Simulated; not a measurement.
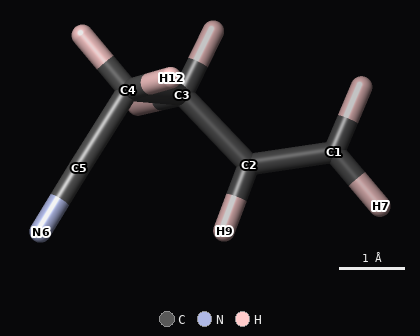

**Figure 1.** The structure as given in the input (stick view, seen at a tilt; atoms are numbered from 1 in the order of the input).

# Geometry relaxation of C$_{5}$H$_{7}$N

System: C$_{5}$H$_{7}$N.
Method: RKS PBE0-D4/def2-TZVPP.

Figures and captions count atoms from 1; the log counts them from 0 in places.

**Output**
```
The last accepted step is kept in [file] (removed where the run ends without a failure and the disk answers)
Engine: dft, x86_64-unknown-linux-gnu
Functional definition: PBE0
  parameter a = 0.25
  parameter kappa = 0.804
  parameter beta = 0.06672455060314922
  exchange = (1 - a)*pbe_x(kappa = kappa, mu = beta*pi^2/3) + a*exact_x
  correlation = pbe_c(beta = beta)
1468 factors; their error is unknown
mean field evaluation 1: about -6772.8895 eV, gradient 6.4e1 eV
mean field evaluation 2: about -6769.3664 eV, gradient 7.4e1 eV
mean field evaluation 4: about -6782.1591 eV, gradient 5.2e0 eV
mean field evaluation 8: about -6782.2142 eV, gradient 1.7e-1 eV
mean field evaluation 16: about -6782.2115 eV, gradient 6.6e-4 eV
mean field -6782.21149775 eV, -249.2416753942 hartree, gradient 7.9e-6 eV, S^2 0.000000; 0 other end points of the search recorded, 0 dependent functions left out
the calculation of the forces begins
reference -6782.21152972 eV, -249.2416765692 hartree; 22, 22 occupied and 262, 262 virtual orbitals, 1468 factors
relax step   1: F+E_penalty+E_count = -6782.42310244 eV  Δ(F+E_penalty+E_count) = +0.000e0 eV  max|allowed force component| = 1.734e0 eV/Å  Δτ_max = 0.0000 Å  (32 SCF iters, accepted)
these checks for a lower state are left out or cut short: starts, cluster_reference, orbital_swaps, neighbouring_geometries, increment
1468 factors; their error is unknown
mean field -6782.29140617 eV, -249.2446119746 hartree, gradient 2.5e-5 eV, S^2 0.000000; 0 other end points of the search recorded, 0 dependent functions left out
the calculation of the forces begins
reference -6782.29143781 eV, -249.2446131374 hartree; 22, 22 occupied and 262, 262 virtual orbitals, 1468 factors
relax step   2: F+E_penalty+E_count = -6782.50528518 eV  Δ(F+E_penalty+E_count) = -8.218e-2 eV  max|allowed force component| = 1.565e-1 eV/Å  Δτ_max = 0.0498 Å  (32 SCF iters, accepted)
these checks for a lower state are left out or cut short: starts, cluster_reference, orbital_swaps, neighbouring_geometries, increment
1468 factors; their error is unknown
mean field evaluation 32: about -6782.2946 eV, gradient 3.6e-4 eV
mean field -6782.29457213 eV, -249.2447283215 hartree, gradient 2.6e-5 eV, S^2 0.000000; 0 other end points of the search recorded, 0 dependent functions left out
the calculation of the forces begins
reference -6782.29460367 eV, -249.2447294805 hartree; 22, 22 occupied and 262, 262 virtual orbitals, 1468 factors
relax step   3: F+E_penalty+E_count = -6782.50885043 eV  Δ(F+E_penalty+E_count) = -3.565e-3 eV  max|allowed force component| = 4.599e-2 eV/Å  Δτ_max = 0.0257 Å  (34 SCF iters, accepted)
these checks for a lower state are left out or cut short: starts, cluster_reference, orbital_swaps, neighbouring_geometries, increment
1468 factors; their error is unknown
mean field -6782.29485919 eV, -249.2447388705 hartree, gradient 2.6e-5 eV, S^2 0.000000; 0 other end points of the search recorded, 0 dependent functions left out
the calculation of the forces begins
reference -6782.29489073 eV, -249.2447400297 hartree; 22, 22 occupied and 262, 262 virtual orbitals, 1468 factors
relax step   4: F+E_penalty+E_count = -6782.50921993 eV  Δ(F+E_penalty+E_count) = -3.695e-4 eV  max|allowed force component| = 4.244e-2 eV/Å  Δτ_max = 0.0230 Å  (34 SCF iters, accepted)
these checks for a lower state are left out or cut short: starts, cluster_reference, orbital_swaps, neighbouring_geometries, increment
1468 factors; their error is unknown
mean field -6782.29516029 eV, -249.2447499358 hartree, gradient 2.6e-5 eV, S^2 0.000000; 0 other end points of the search recorded, 0 dependent functions left out
the calculation of the forces begins
reference -6782.29519183 eV, -249.2447510951 hartree; 22, 22 occupied and 262, 262 virtual orbitals, 1468 factors
relax step   5: F+E_penalty+E_count = -6782.50946456 eV  Δ(F+E_penalty+E_count) = -2.446e-4 eV  max|allowed force component| = 7.523e-3 eV/Å  Δτ_max = 0.0087 Å  (34 SCF iters, accepted)
these checks for a lower state are left out or cut short: starts, cluster_reference, orbital_swaps, neighbouring_geometries, increment
1468 factors; their error is unknown
mean field -6782.29517131 eV, -249.2447503408 hartree, gradient 2.6e-5 eV, S^2 0.000000; 0 other end points of the search recorded, 0 dependent functions left out
the calculation of the forces begins
reference -6782.29520285 eV, -249.2447515000 hartree; 22, 22 occupied and 262, 262 virtual orbitals, 1468 factors
relax step   6: F+E_penalty+E_count = -6782.50946969 eV  Δ(F+E_penalty+E_count) = -5.125e-6 eV  max|allowed force component| = 3.230e-3 eV/Å  Δτ_max = 0.0007 Å  (34 SCF iters, accepted)
1468 factors; their error is unknown
mean field evaluation 64: about -6772.5512 eV, gradient 6.6e1 eV
```

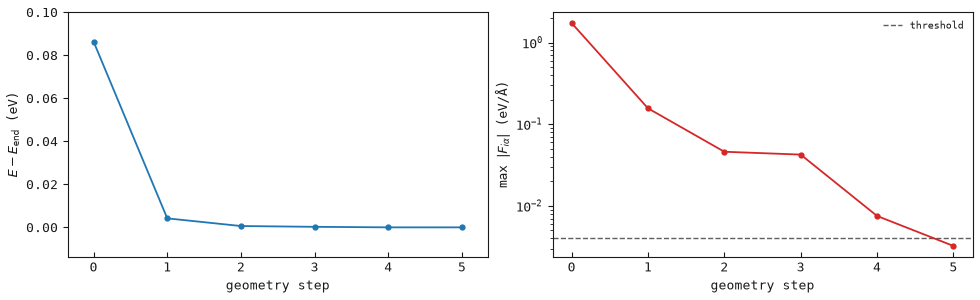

**Figure 2.** Progress of the relaxation, step by step (the first geometry is step 0 here and step 1 in the log).

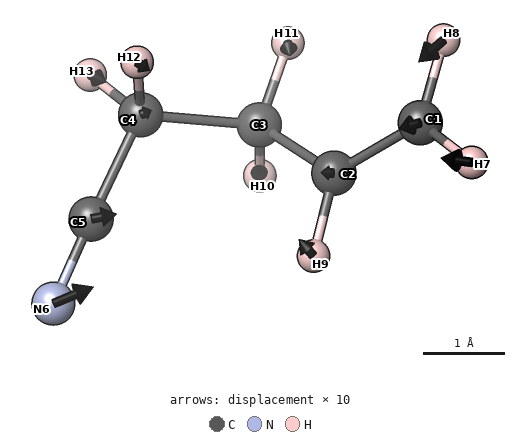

**Figure 3.** The starting structure with the displacements as black arrows, magnified 10 times (ball-and-stick view, seen at a tilt). The two geometries are laid on each other by the best rigid fit. The largest move after the best rigid fit is that of N6, 0.055 Å. Largest moves by element: N 0.055 Å, H 0.046 Å, C 0.033 Å. Distances before and after: C5–N6 1.171 → 1.150 Å, C1–C2 1.344 → 1.325 Å, C1–H7 1.101 → 1.083 Å, C1–H8 1.104 → 1.085 Å. Over 5 geometry steps the energy falls by 0.086 eV. The largest force component goes from 1.7 to 0.0032 eV/Å. (Atoms are counted from 1 in the order of the input.)

```
mean field -6782.29517131 eV, -249.2447503408 hartree, gradient 2.6e-5 eV, S^2 0.000000; 1 other end points of the search recorded, 0 dependent functions left out
the calculation of the forces begins
reference -6782.29520285 eV, -249.2447515000 hartree; 22, 22 occupied and 262, 262 virtual orbitals, 1468 factors
Total energy: -6782.50950123 eV, -249.2526268203 hartree
Atom 0 at    -2.543695     0.106073     0.668184 Å, force     0.001122    -0.001371     0.000195 eV/Å
Atom 1 at    -1.410967     0.028438    -0.014403 Å, force    -0.001459     0.003230    -0.000101 eV/Å
Atom 2 at    -0.384253    -1.037856     0.174460 Å, force     0.002214    -0.000825     0.000836 eV/Å
Atom 3 at     0.978431    -0.481209     0.612011 Å, force    -0.000607    -0.000007    -0.001282 eV/Å
Atom 4 at     1.550857     0.422618    -0.373156 Å, force    -0.002540     0.000008    -0.000101 eV/Å
Atom 5 at     1.982643     1.131314    -1.168698 Å, force     0.001437    -0.000202     0.000200 eV/Å
Atom 6 at    -3.255871     0.902820     0.493315 Å, force    -0.001036    -0.000847     0.000015 eV/Å
Atom 7 at    -2.802098    -0.628969     1.423762 Å, force     0.000006     0.000501    -0.000473 eV/Å
Atom 8 at    -1.184872     0.782686    -0.764588 Å, force     0.001402    -0.000166     0.000311 eV/Å
Atom 9 at    -0.246288    -1.591950    -0.759208 Å, force    -0.000541    -0.000613    -0.000037 eV/Å
Atom 10 at    -0.719578    -1.751567     0.929902 Å, force    -0.000370     0.000363     0.000280 eV/Å
Atom 11 at     0.878669     0.060005     1.556215 Å, force     0.000300    -0.000053     0.000283 eV/Å
Atom 12 at     1.686452    -1.297054     0.776854 Å, force     0.000073    -0.000018    -0.000123 eV/Å
Dipole moment:    -0.347325    -0.532536     0.530798 e Å
```

**Trajectory as extended XYZ (Å, eV, eV/Å), 6 frames, from step=1 to step=6**
```
13
Properties=species:S:1:pos:R:3:forces:R:3 step=1 energy=-6782.42310
C    -2.5726    0.1113    0.6783    0.4108  -0.0809  -0.2478
C    -1.4269    0.0235   -0.0180   -0.5093   0.2938   0.1990
C    -0.3840   -1.0422    0.1718   -0.0401  -0.2945  -0.0831
C     0.9927   -0.4802    0.6063    0.1182  -0.0799   0.3620
C     1.5829    0.4306   -0.3756    0.7373   1.3049  -1.5131
N     2.0319    1.1540   -1.1801   -0.9558  -1.5536   1.7344
H    -3.2975    0.9195    0.4937    0.4298  -0.4555   0.0890
H    -2.8366   -0.6284    1.4537    0.1725   0.4058  -0.4322
H    -1.2021    0.7854   -0.7873   -0.1347  -0.4111   0.4242
H    -0.2450   -1.6066   -0.7765   -0.0718   0.2998   0.4685
H    -0.7150   -1.7734    0.9379    0.1666   0.3960  -0.3633
H     0.8934    0.0637    1.5699    0.0437  -0.2456  -0.5089
H     1.7082   -1.3118    0.7805   -0.3671   0.4206  -0.1287
13
Properties=species:S:1:pos:R:3:forces:R:3 step=2 energy=-6782.50529
C    -2.5485    0.1074    0.6694    0.0486   0.0063   0.0042
C    -1.4127    0.0289   -0.0142   -0.1114   0.0403  -0.0284
C    -0.3844   -1.0400    0.1722    0.0253  -0.0579   0.0161
C     0.9809   -0.4810    0.6120    0.0567  -0.0394   0.0789
C     1.5560    0.4254   -0.3731   -0.0852  -0.1196   0.1240
N     1.9879    1.1346   -1.1671    0.0366   0.0545  -0.0596
H    -3.2651    0.9052    0.4886    0.1098  -0.1181   0.0338
H    -2.8043   -0.6237    1.4365    0.0330   0.0997  -0.1318
H    -1.1901    0.7834   -0.7724   -0.0247  -0.1207   0.1190
H    -0.2464   -1.5948   -0.7672   -0.0179   0.0913   0.1469
H    -0.7168   -1.7597    0.9305    0.0308   0.1166  -0.1159
H     0.8816    0.0613    1.5618    0.0051  -0.0872  -0.1565
H     1.6914   -1.3016    0.7776   -0.1067   0.1342  -0.0306
13
Properties=species:S:1:pos:R:3:forces:R:3 step=3 energy=-6782.50885
C    -2.5422    0.1080    0.6705   -0.0388  -0.0444  -0.0342
C    -1.4126    0.0260   -0.0162    0.0460   0.0383   0.0439
C    -0.3842   -1.0380    0.1754   -0.0038  -0.0250  -0.0294
C     0.9789   -0.4805    0.6120   -0.0179   0.0159  -0.0135
C     1.5509    0.4228   -0.3742   -0.0179  -0.0214   0.0226
N     1.9819    1.1309   -1.1704    0.0123   0.0162  -0.0182
H    -3.2505    0.9087    0.4994   -0.0122   0.0005  -0.0058
H    -2.8092   -0.6359    1.4144    0.0198   0.0251   0.0306
H    -1.1854    0.7818   -0.7641    0.0099   0.0097  -0.0016
H    -0.2458   -1.5932   -0.7572    0.0066  -0.0114  -0.0077
H    -0.7184   -1.7510    0.9317   -0.0046  -0.0031   0.0054
H     0.8787    0.0615    1.5553    0.0010   0.0068   0.0096
H     1.6873   -1.2956    0.7779   -0.0005  -0.0072  -0.0017
13
Properties=species:S:1:pos:R:3:forces:R:3 step=4 energy=-6782.50922
C    -2.5439    0.1048    0.6663    0.0159   0.0120   0.0424
C    -1.4108    0.0277   -0.0151    0.0011  -0.0097  -0.0094
C    -0.3845   -1.0386    0.1734    0.0117   0.0204   0.0114
C     0.9774   -0.4816    0.6121   -0.0049   0.0026  -0.0149
C     1.5499    0.4228   -0.3723    0.0047   0.0115  -0.0123
N     1.9817    1.1321   -1.1674   -0.0028  -0.0077   0.0085
H    -3.2556    0.9011    0.4911   -0.0151   0.0123  -0.0028
H    -2.7971   -0.6238    1.4297   -0.0163  -0.0191  -0.0175
H    -1.1842    0.7825   -0.7637   -0.0004   0.0055  -0.0254
H    -0.2452   -1.5916   -0.7600   -0.0034  -0.0095  -0.0173
H    -0.7201   -1.7525    0.9277   -0.0056  -0.0132   0.0141
H     0.8765    0.0590    1.5558   -0.0003   0.0107   0.0195
H     1.6852   -1.2967    0.7771    0.0155  -0.0158   0.0036
13
Properties=species:S:1:pos:R:3:forces:R:3 step=5 energy=-6782.50947
C    -2.5434    0.1065    0.6686   -0.0010  -0.0075  -0.0011
C    -1.4108    0.0285   -0.0142   -0.0052   0.0020  -0.0031
C    -0.3843   -1.0381    0.1743    0.0051   0.0026   0.0038
C     0.9784   -0.4813    0.6120    0.0005  -0.0011  -0.0022
C     1.5508    0.4227   -0.3731   -0.0033  -0.0006   0.0002
N     1.9825    1.1316   -1.1686    0.0013  -0.0008   0.0009
H    -3.2560    0.9026    0.4926    0.0005   0.0008   0.0030
H    -2.8019   -0.6286    1.4243    0.0012   0.0039  -0.0026
H    -1.1850    0.7825   -0.7648    0.0021  -0.0005   0.0007
H    -0.2462   -1.5920   -0.7594   -0.0016   0.0006   0.0003
H    -0.7195   -1.7519    0.9297   -0.0008   0.0007   0.0002
H     0.8785    0.0599    1.5563    0.0002  -0.0003   0.0000
H     1.6864   -1.2971    0.7769    0.0010   0.0003  -0.0001
13
Properties=species:S:1:pos:R:3:forces:R:3 step=6 energy=-6782.50947
C    -2.5437    0.1061    0.6682    0.0011  -0.0014   0.0002
C    -1.4110    0.0284   -0.0144   -0.0015   0.0032  -0.0001
C    -0.3843   -1.0379    0.1745    0.0022  -0.0008   0.0008
C     0.9784   -0.4812    0.6120   -0.0006   0.0000  -0.0013
C     1.5509    0.4226   -0.3732   -0.0025   0.0000  -0.0001
N     1.9826    1.1313   -1.1687    0.0014  -0.0002   0.0002
H    -3.2559    0.9028    0.4933   -0.0010  -0.0008   0.0000
H    -2.8021   -0.6290    1.4238    0.0000   0.0005  -0.0005
H    -1.1849    0.7827   -0.7646    0.0014  -0.0002   0.0003
H    -0.2463   -1.5919   -0.7592   -0.0005  -0.0006   0.0000
H    -0.7196   -1.7516    0.9299   -0.0004   0.0004   0.0003
H     0.8787    0.0600    1.5562    0.0003  -0.0001   0.0003
H     1.6865   -1.2971    0.7769    0.0001   0.0000  -0.0001
```

This output came from the following input.

**Input**
```yaml
crystal:
  periodic: [false, false, false]
  atoms:
    - { symbol: C, position_ang: [-2.57259925, 0.1113428, 0.67834529] }
    - { symbol: C, position_ang: [-1.42692963, 0.02350167, -0.01798972] }
    - { symbol: C, position_ang: [-0.3840093, -1.04222432, 0.17179158] }
    - { symbol: C, position_ang: [0.99271868, -0.48022667, 0.60632729] }
    - { symbol: C, position_ang: [1.5829321, 0.43064582, -0.37557761] }
    - { symbol: "N", position_ang: [2.03192308, 1.15398464, -1.18006947] }
    - { symbol: H, position_ang: [-3.29752163, 0.91953835, 0.49373594] }
    - { symbol: H, position_ang: [-2.83658536, -0.62839331, 1.45366449] }
    - { symbol: H, position_ang: [-1.20205227, 0.78538671, -0.78733155] }
    - { symbol: H, position_ang: [-0.24503564, -1.6066419, -0.77652155] }
    - { symbol: H, position_ang: [-0.7149839, -1.77336876, 0.9378977] }
    - { symbol: H, position_ang: [0.89335996, 0.06365269, 1.56988423] }
    - { symbol: H, position_ang: [1.70821316, -1.31184772, 0.78049337] }
basis:
  gaussian: { orbitals: def2-TZVPP }
hamiltonian:
  xc: pbe0
  dispersion: d4
relax:
  f_tol: 0.004
  max_steps: 150
```

Launch command:
```bash
dft run input.yaml --threads 4 --pin off --max-ram 10240MiB --backend cpu --events-out ev --progress --plain --runs-dir out
```

**Results in brief**

| quantity | value |
| --- | --- |
| outcome | converged |
| total energy | −6782.5095 eV |
| mean-field energy | −6782.2952 eV |
| SCF solution under orbital rotations | stable |
| largest force (length of the vector) at the end | 0.004 eV/Å |
| hardware | 4 threads of AMD EPYC (Zen 3), 64 GiB of memory available, shared host |
| wall time | 28 s (CPU time 1.7 min) |
| peak memory | 0.9 GiB |
